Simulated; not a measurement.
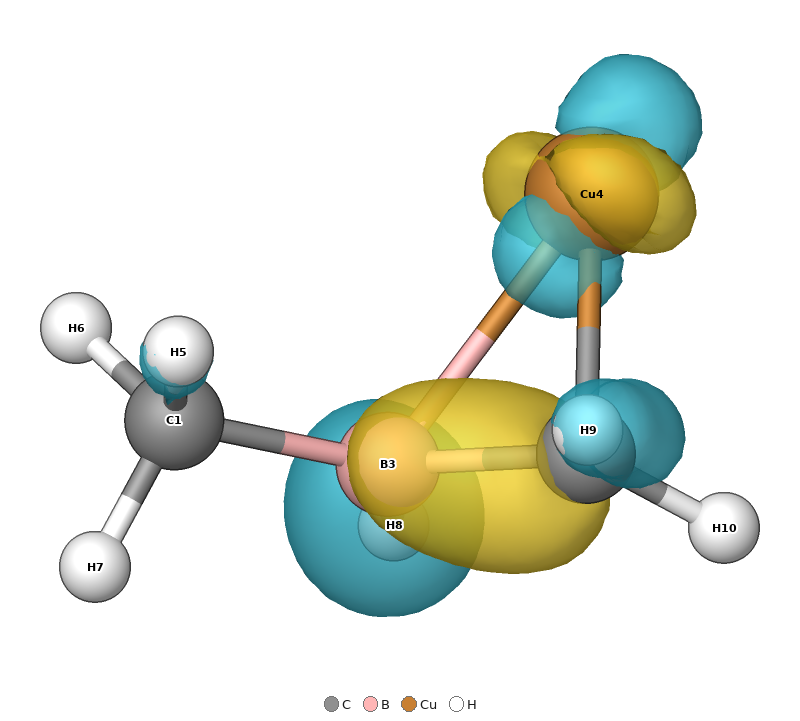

Figure. C₂H₆BCu. The HOMO−1 at ±0.2 Å⁻³ᐟ² (yellow and cyan are the two phases), seen from one side.

Geometry: PBE-D3(BJ)/def2-SVP.

Computed with an electronic-structure code, isolated molecule in a Gaussian basis; Kohn-Sham density functional theory, functional PBE0.

| atom | x (Å) | y (Å) | z (Å) |
| --- | --- | --- | --- |
| C | -0.9978 | 0.8470 | -0.7907 |
| C | -0.7452 | -1.4215 | -2.3378 |
| B | -0.5017 | -0.6421 | -1.0354 |
| Cu | -2.1786 | -2.1362 | -1.2610 |
| H | -1.7137 | 1.2317 | -1.5464 |
| H | -1.4311 | 1.0053 | 0.2200 |
| H | -0.0995 | 1.5064 | -0.8234 |
| H | 0.2085 | -1.1601 | -0.1731 |
| H | -1.1981 | -0.9356 | -3.2269 |
| H | -0.1432 | -2.3168 | -2.5952 |

Question: Where does this orbital lie, and at what energy?

Answer: Its weight (Hirshfeld) is mainly on Cu4 (about 40 %), B3 (about 15 %), C2 (about 15 %) and H8 (about 15 %). Its energy is −7.77 eV.

The run behind this (10 atoms in its input) took 5.7 s of wall time on 2 threads of Intel Xeon Platinum 8375C (Ice Lake). The host was shared, and the program was a development build.
